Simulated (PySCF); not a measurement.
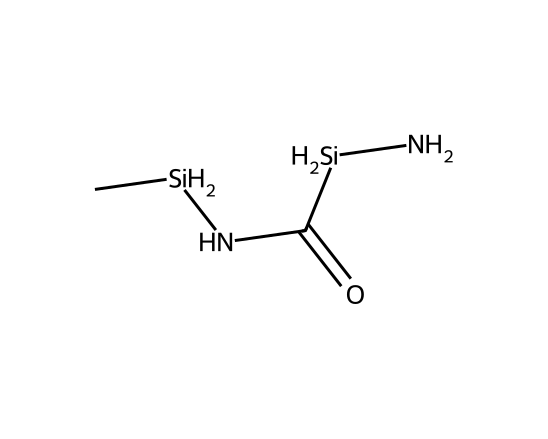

Transcribe the drawing into SMILES.

Answer. C[SiH2]NC(=O)[SiH2]N

What is the molecular formula?

Answer. C2H10N2OSi2.

An optimisation with GFN2-xTB gave a structure of which point group?

Answer. C1. Other conformers may differ.

The parts below concern this one geometry. Atoms keep their numbers from picture to picture. The geometry was computed by an optimisation with GFN2-xTB. No frequency run is at hand to confirm it as a minimum.

Dipole moment

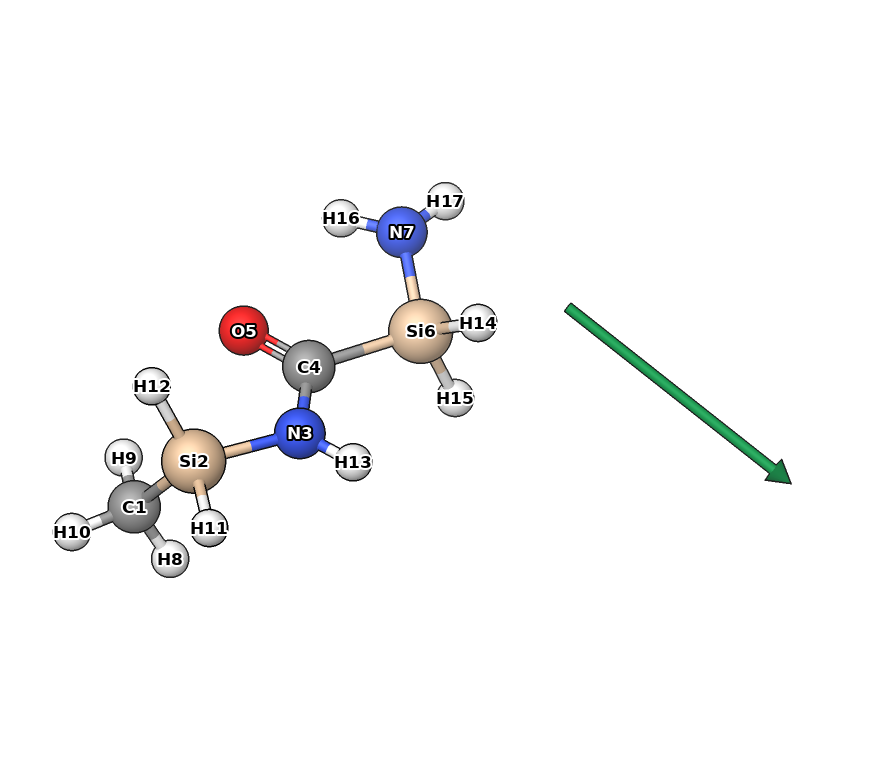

The arrow beside the molecule shows the direction of the dipole moment, from the negative to the positive end (its length means nothing). No frequency run is at hand to confirm it as a minimum. Method: ωB97X-D/def2-SVPD, gas phase (PySCF 2.14.0).

How large is the dipole moment?

Answer. 2.21 D; it points from the side of H12 to the side of H15 (the outermost atoms at the two ends).

Excitation

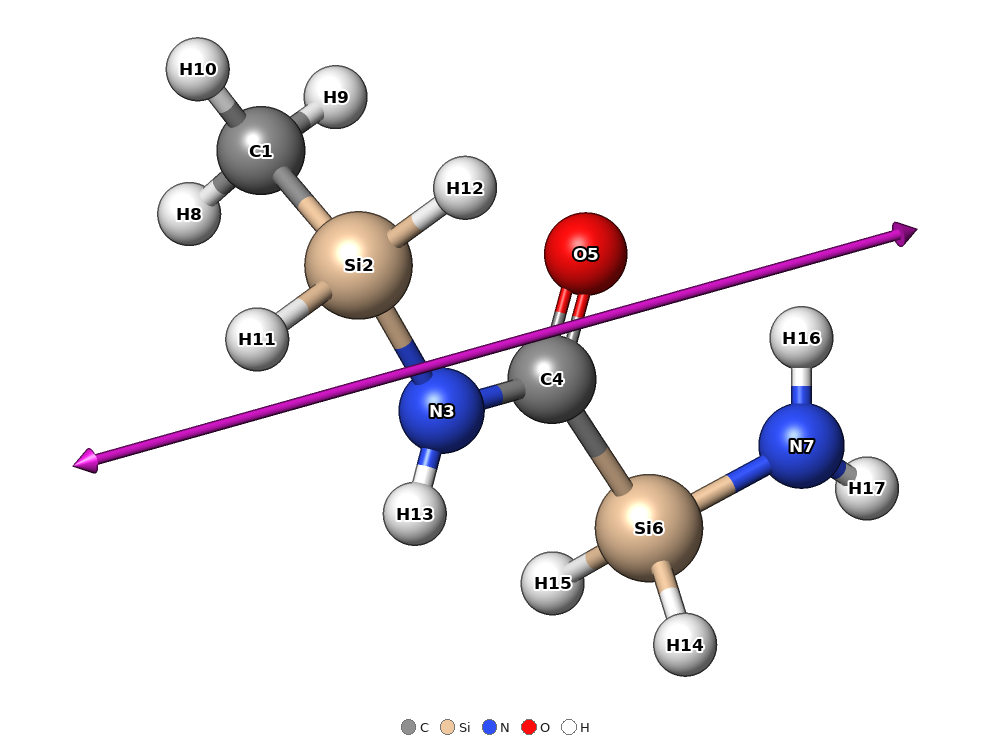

The double arrow shows the direction of the transition dipole to excited singlet state 6 (its length means nothing). No frequency run is at hand to confirm it as a minimum. Properties computed with TDDFT ωB97X-D/def2-SVPD, vertical, gas phase, core orbitals frozen in the response (PySCF 2.14.0).

Where does the transition lie, and how strong is it?

Answer. 7.25 eV (171 nm), oscillator strength 0.019, of mixed character, with the largest part HOMO → LUMO+2 (weight 0.34); transition dipole 0.84 D.

Polarisability

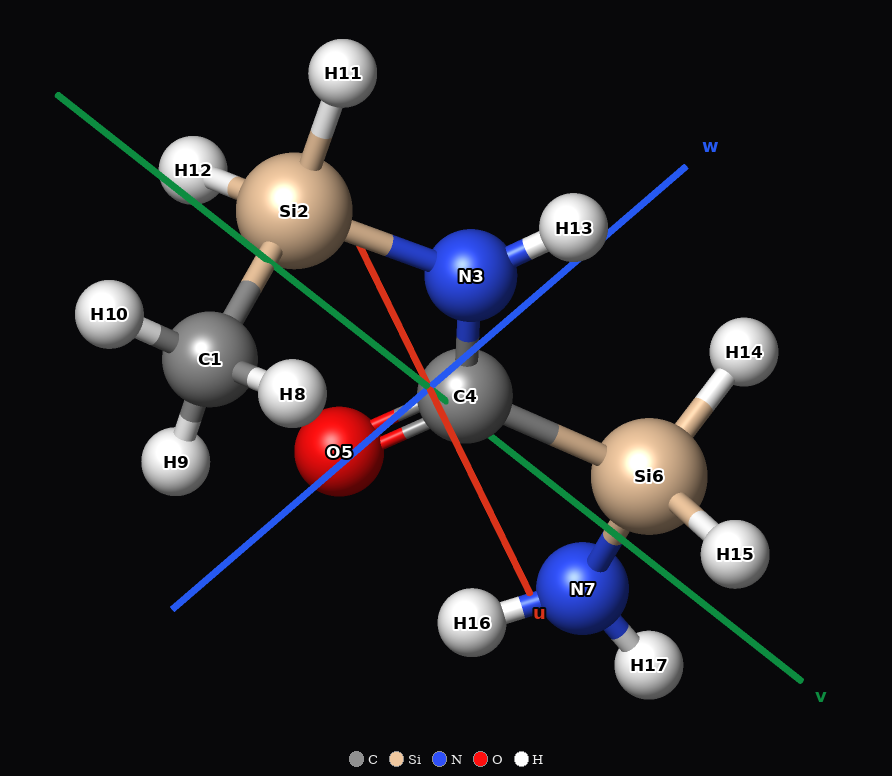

The lines u, v and w are the principal axes of the static dipole polarisability. No frequency run is at hand to confirm it as a minimum. Computed with ωB97X-D/def2-SVPD (PySCF 2.14.0).

Along which axis is the molecule most polarisable, and along which least?

Answer. Most along v (close to the long direction C1···N7), least along u.

Give the three principal values.

Answer. u 81.6, v 112.3, w 91.2 bohr³; mean 95.0, anisotropy 27.2 bohr³.

The geometry is semi-empirical. Around Si such bond lengths and angles can be off by a tenth of an ångström or more and by several degrees, and values that hang on the shape move with them.

The TDDFT wB97X-D/def2-SVPD run behind this (17 atoms in its input) took 1.8 min of wall time on one thread of Intel Xeon at 2.5 GHz, with a peak memory of 1 GiB. The host was shared with other jobs.
